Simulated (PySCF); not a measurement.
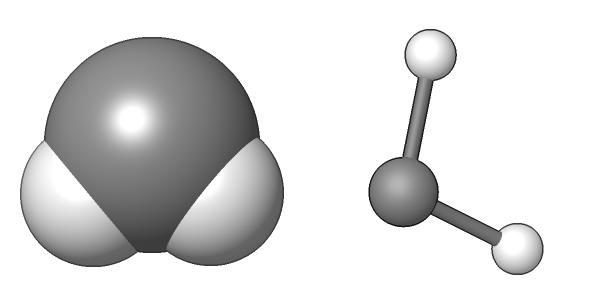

The same structure drawn twice, from different directions. Colours: carbon grey, hydrogen white.

Charge −1, doublet. The computed structure is the end point of a PBE0/def2-TZVPD optimisation.

> Which formula does it have?

CH₂⁻, 3 atoms: 1 carbon and 2 hydrogen.

> Which point group does it belong to?

C2v.

> Count the bonded pairs by element.

2 C–H. Sticks follow a distance rule.

More results for the same structure follow; atom numbers are the same in all pictures, views and colours differ.

### Spin distribution

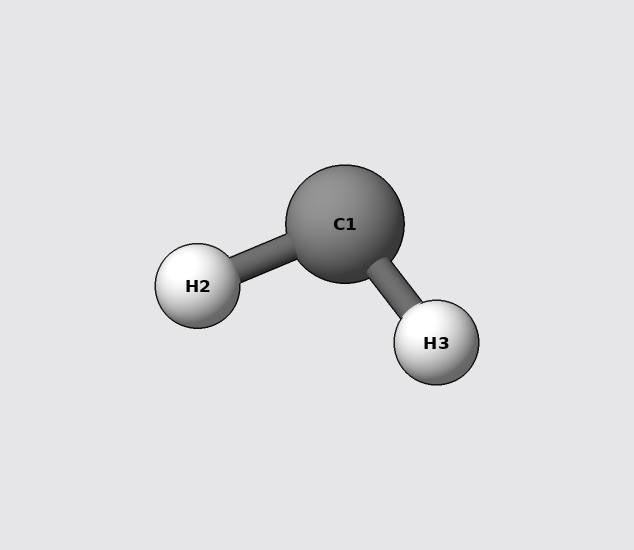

The questions are on Mulliken spin populations. Properties computed with UKS-based PBE0, C def2-TZVPD, H def2-TZVPD; non-relativistic; density fitting (PySCF 2.14.0).

List the Mulliken spin populations.

```json
{"atom": "C1", "value (e)": "1.04"}
{"atom": "H2", "value (e)": "−0.02"}
{"atom": "H3", "value (e)": "−0.02"}
```

### Vibrations

Harmonic vibrations computed with UKS-based PBE0, C def2-TZVPD, H def2-TZVPD; non-relativistic; density fitting (PySCF 2.14.0) at a stationary point of the same level.

> How many vibrational modes are there, and where do they lie?

3 modes: 1327, 2738, 2796 cm⁻¹.

### Thermal motion

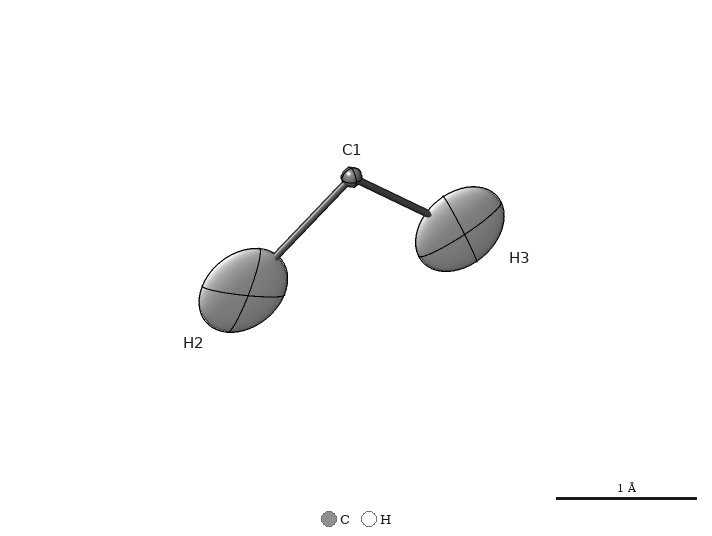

Displacement ellipsoids at the 50 % level, enlarged 3 times, from the internal vibrations of the free molecule (harmonic, no overall translation or rotation; no half-axis is drawn under 0.075 Å). Vibrations computed with UKS-based PBE0, C def2-TZVPD, H def2-TZVPD; non-relativistic; density fitting (PySCF 2.14.0). Temperature: 298 K.

> Which atom moves most?

H2, H3, with U_eq = 0.0038 Å².

List U_eq and the three principal root-mean-square amplitudes for each kind of atom.

```json
{"atom": "C1", "U_eq (Å²)": "0.00006", "rms amplitudes (Å)": "0.000, 0.007, 0.011"}
{"atom": "H2, H3", "U_eq (Å²)": "0.0038", "rms amplitudes (Å)": "0.000, 0.074, 0.076"}
```

Mulliken values depend strongly on the basis set.

Time and hardware: the PySCF run behind this (3 atoms in its input) took 12 s of wall time on 2 threads of Intel Xeon Platinum 8259CL (Skylake/Cascade Lake). The host was shared with other jobs, which can slow a run.
